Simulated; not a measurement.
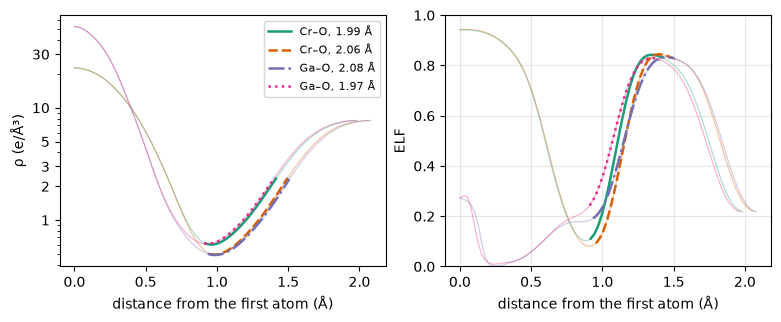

Figure. CrGaO₃. Valence electron density and electron localisation function along straight lines between neighbouring atoms. Thin, pale parts lie inside the atomic spheres.

Space group R32; a generated structure, not necessarily the stable one; Hubbard U of 3.7 eV on Cr d only; spin-polarised.

All numbers below come from an electronic-structure code, DFT PBE+U, scalar-relativistic, plane waves, PAW.

Core electrons are frozen (PAW), and the valence fields are smoothed inside the atomic spheres.

Input file:

```
crystal:
  lattice:
    - [2.5269336717, 1.4589258356, 4.5566752892]
    - [-2.5269336717, 1.4589258356, 4.5566752892]
    - [0.0, -2.9178516712, 4.5566752892]
  atoms:
    - { symbol: Ga, position: [0.3530447552, 0.3530447552, 0.3530447552] }
    - { symbol: Ga, position: [0.1469552448, 0.1469552448, 0.1469552448] }
    - { symbol: Cr, position: [0.6491905536, 0.6491905536, 0.6491905536], spin: 2.74 }
    - { symbol: Cr, position: [0.8508094464, 0.8508094464, 0.8508094464], spin: 2.74 }
    - { symbol: O, position: [0.5522915216, 0.25, 0.9477084784] }
    - { symbol: O, position: [0.25, 0.9477084784, 0.5522915216] }
    - { symbol: O, position: [0.9477084784, 0.5522915216, 0.25] }
    - { symbol: O, position: [0.4463203774, 0.75, 0.0536796226] }
    - { symbol: O, position: [0.0536796226, 0.4463203774, 0.75] }
    - { symbol: O, position: [0.75, 0.0536796226, 0.4463203774] }
basis:
  ecutwfc: 420
kpoints:
  mp_grid: { grid: [6, 6, 6] }
hamiltonian:
  xc: pbe
  hubbard: { sites: [{ species: Cr, l: d, u_eff: 3.7 }] }
scf:
  occupations: { method: gaussian, width: 0.02 }
output:
  forces: true
  stress: true
  eigenvalues: true
  populations: true
  write_density: true
  write_potential: true
  elf: true
  volumetric_format: npy
magnetization:
  spin_polarized: true
relax:
  adjacent_minimum: "off"
  f_tol: 0.005
  max_steps: 80
  cell: { stress_tol: 0.05 }
```

Run with:

```sh
dft run input.yaml --threads 4 --pin off --max-ram 10240MiB --backend cpu --events-out ev --progress --plain --runs-dir out
```

Below, planes, directions and counts refer to the conventional cell (a = 5.06 Å, b = 5.06 Å, c = 13.68 Å, α = 90.00°, β = 90.00°, γ = 120.00°).

The fields are those of the relaxed geometry.

Compare the contacts.

Answer. Cr–O (1.99 Å): ρ at the midpoint is about 0.61 e/Å³; the ELF peaks at about 0.85 in the valence shell of O, 0.6 Å from its nucleus, and is about 0.20 at the midpoint: no shared electron pair shows on this line.
Cr–O (2.06 Å): ρ is about 0.5 e/Å³ halfway; the ELF peaks at about 0.85 in the valence shell of O, 0.7 Å from its nucleus, and is about 0.20 at the midpoint (no localised pair shows between them).
Ga–O (2.08 Å): the density is about 0.5 e/Å³ at the midpoint; the ELF peaks at about 0.85 in the valence shell of O, 0.6 Å from its nucleus, and is about 0.30 at the midpoint; no localised pair shows between them.
Ga–O (1.97 Å): ρ is about 0.63 e/Å³ halfway; the ELF peaks at about 0.85 in the valence shell of O, 0.6 Å from its nucleus, and is about 0.35 at the midpoint.

Time and hardware: the PBE+U cell relaxation behind this (10 atoms in its input) needed 71 s (wall time) on 4 threads of Arm Neoverse V2, with a peak memory of 0.8 GiB. The host was shared, and the program was a development build.
